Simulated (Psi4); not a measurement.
## Energy and gradient calculation of CH4ClSi

CH4ClSi, multiplicity 2, computed with HF/def2-SVP, UHF (Psi4 1.11).

The run did not end well. The geometry comes from this level: PBE0-D4/def2-TZVP.

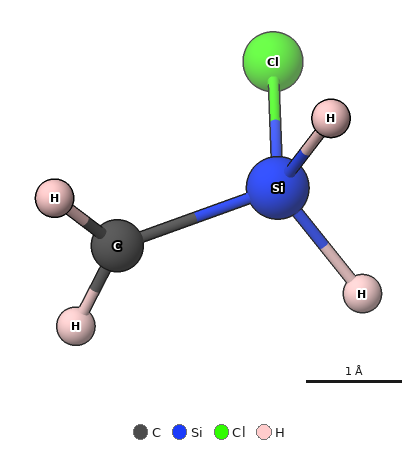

Figure 1. The input geometry (ball-and-stick view, seen at a tilt).

Input file (ch4clsi.inp):
```
memory 1600 mb

molecule mol {
  0 2
  C     -0.956100     0.088100    -0.602700
  Si     0.657000     0.049300     0.264700
  Cl     0.631500    -1.390200     1.747300
  H     -1.161100    -0.521500    -1.476700
  H     -1.796100     0.671900    -0.240300
  H      0.934800     1.344000     0.929100
  H      1.751200    -0.309700    -0.667000
  symmetry c1
}

set globals {
  basis              def2-SVP
  reference          uhf
  scf_type           df
  damping_percentage 30
}

energy_value, wavefunction = gradient("scf", return_wfn=True)
```

Hardware: 1 thread of Intel Xeon (Granite Rapids), 16 GiB of memory available, shared host.

Run as:
```bash
psi4 ch4clsi.inp ch4clsi.out -n 1
```

The program's output:
```
Psi4 1.11 release

gradient() will perform analytic gradient computation.

   => Loading Basis Set <=

    Name: DEF2-SVP
    Role: ORBITAL
    Keyword: BASIS

         ---------------------------------------------------------
                                   SCF
                              UHF Reference
                        1 Threads,   1525 MiB Core
         ---------------------------------------------------------

  ==> Geometry <==

    Molecular point group: c1
    Full point group: C1

    Geometry (in Angstrom), charge = 0, multiplicity = 2:

       Center              X                  Y                   Z               Mass
    ------------   -----------------  -----------------  -----------------  -----------------
         C           -1.319713712879     0.657673686156    -1.359981537899    12.000000000000
         SI           0.293386287121     0.618873686156    -0.492581537899    27.976926534650
         CL           0.267886287121    -0.820626313844     0.990018462101    34.968852682000
         H           -1.524713712879     0.048073686156    -2.233981537899     1.007825032230
         H           -2.159713712879     1.241473686156    -0.997581537899     1.007825032230
         H            0.571186287121     1.913573686156     0.171818462101     1.007825032230
         H            1.387586287121     0.259873686156    -1.424281537899     1.007825032230

  Running in c1 symmetry.

  Rotational constants: A =      0.56667  B =      0.13358  C =      0.11501 [cm^-1]
  Rotational constants: A =  16988.26535  B =   4004.55830  C =   3447.88020 [MHz]
  Nuclear repulsion =  138.173860660809822

  Charge       = 0
  Multiplicity = 2
  Electrons    = 41
  Nalpha       = 21
  Nbeta        = 20

  ==> Algorithm <==

  SCF Algorithm Type is DF.
  DIIS enabled.
  MOM disabled.
  Fractional occupation disabled.
  Guess Type is SAD.
  Energy threshold   = 1.00e-08
  Density threshold  = 1.00e-08
  Integral threshold = 1.00e-12

  ==> Primary Basis <==

  Basis Set: DEF2-SVP
    Blend: DEF2-SVP
    Number of shells: 34
    Number of basis functions: 70
    Number of Cartesian functions: 73
    Spherical Harmonics?: true
    Max angular momentum: 2

   => Loading Basis Set <=

    Name: (DEF2-SVP AUX)
    Role: JKFIT
    Keyword: DF_BASIS_SCF

  ==> Integral Setup <==

  DFHelper Memory: AOs need 0.017 GiB; user supplied 1.118 GiB.
  SCF_SUBTYPE=INCORE selected. In-core MEM_DF algorithm will be used.
  Using in-core AOs.

  ==> MemDFJK: Density-Fitted J/K Matrices <==

    J tasked:                   Yes
    K tasked:                   Yes
    wK tasked:                   No
    Memory [MiB]:              1144
    Algorithm:                 Core
    Schwarz Cutoff:           1E-12
    Mask sparsity (%):       1.7143
    Fitting Condition:        1E-10

   => Auxiliary Basis Set <=

  Basis Set: (DEF2-SVP AUX)
    Blend: DEF2-UNIVERSAL-JKFIT
    Number of shells: 125
    Number of basis functions: 403
    Number of Cartesian functions: 479
    Spherical Harmonics?: true
    Max angular momentum: 4

  Minimum eigenvalue in the overlap matrix is 8.4831498826E-03.
  Reciprocal condition number of the overlap matrix is 1.8382248072E-03.
    Using symmetric orthogonalization.

  ==> Pre-Iterations <==

  SCF Guess: Superposition of Atomic Densities via on-the-fly atomic UHF (no occupation information).

   -------------------------
    Irrep   Nso     Nmo
   -------------------------
     A         70      70
   -------------------------
    Total      70      70
   -------------------------

  ==> Iterations <==

                           Total Energy        Delta E     RMS |[F,P]|

   @DF-UHF iter SAD:  -787.69964931077618   -7.87700e+02   0.00000e+00
   @DF-UHF iter   1:  -788.32432607640976   -6.24677e-01   3.35030e-03 DIIS/ADIIS
   @DF-UHF iter   2:  -788.36887885713611   -4.45528e-02   1.11415e-03 DIIS/ADIIS/DAMP=30%
   @DF-UHF iter   3:  -788.32775586083744    4.11230e-02   5.25840e-04 DIIS/ADIIS/DAMP=30%
   @DF-UHF iter   4:  -788.36888949475929   -4.11336e-02   2.64537e-04 DIIS/ADIIS/DAMP=30%
   @DF-UHF iter   5:  -788.37083888299162   -1.94939e-03   9.72505e-05 DIIS/DAMP=30%
   @DF-UHF iter   6:  -788.37379488065301   -2.95600e-03   3.73557e-05 DIIS/DAMP=30%
   @DF-UHF iter   7:  -788.37547570189997   -1.68082e-03   1.32862e-05 DIIS/DAMP=30%
   @DF-UHF iter   8:  -788.37460259570685    8.73106e-04   6.35551e-06 DIIS/DAMP=30%
   @DF-UHF iter   9:  -788.37519097481538   -5.88379e-04   4.99311e-06 DIIS/DAMP=30%
[... 81 lines of further cycles ...]
   @DF-UHF iter  91:  -788.37522690084631    5.16058e-07   3.64163e-06 DIIS/DAMP=30%
   @DF-UHF iter  92:  -788.37522919382411   -2.29298e-06   3.67528e-06 DIIS/DAMP=30%
   @DF-UHF iter  93:  -788.37522984366979   -6.49846e-07   2.84903e-06 DIIS/DAMP=30%
   @DF-UHF iter  94:  -788.37522853822077    1.30545e-06   2.85212e-06 DIIS/DAMP=30%
   @DF-UHF iter  95:  -788.37522865864230   -1.20422e-07   2.62457e-06 DIIS/DAMP=30%
   @DF-UHF iter  96:  -788.37522629069827    2.36794e-06   1.78335e-06 DIIS/DAMP=30%
   @DF-UHF iter  97:  -788.37522662195875   -3.31260e-07   1.05374e-06 DIIS/DAMP=30%
   @DF-UHF iter  98:  -788.37522766001939   -1.03806e-06   7.12788e-07 DIIS/DAMP=30%
   @DF-UHF iter  99:  -788.37522826508859   -6.05069e-07   6.96176e-07 DIIS/DAMP=30%
   @DF-UHF iter 100:  -788.37522800132649    2.63762e-07   1.13622e-06 DIIS/DAMP=30%

PsiException: Could not converge SCF iterations in 100 iterations.

  Failed to converge.

psi4.driver.p4util.exceptions.SCFConvergenceError: Could not converge SCF iterations in 100 iterations.

Printing out the relevant lines from the Psithon --> Python processed input file:
    core.IO.set_default_namespace("mol")
    core.set_global_option("BASIS", "def2-SVP")
    core.set_global_option("REFERENCE", "uhf")
    core.set_global_option("SCF_TYPE", "df")
    core.set_global_option("DAMPING_PERCENTAGE", 30)
--> energy_value, wavefunction = gradient("scf", return_wfn=True)

!-------------------------------------------------------!
!                                                       !
!  Could not converge SCF iterations in 100 iterations. !
!                                                       !
!-------------------------------------------------------!

    Psi4 run time: 0:00:01.87
```

Outcome:

| quantity | value |
| --- | --- |
| outcome | not converged |
| wall time | 2.6 s |
| peak memory | 0.2 GiB |

Diagnosis:

The run did not converge: “Could not converge SCF iterations in 100 iterations.” Its last values are not results.
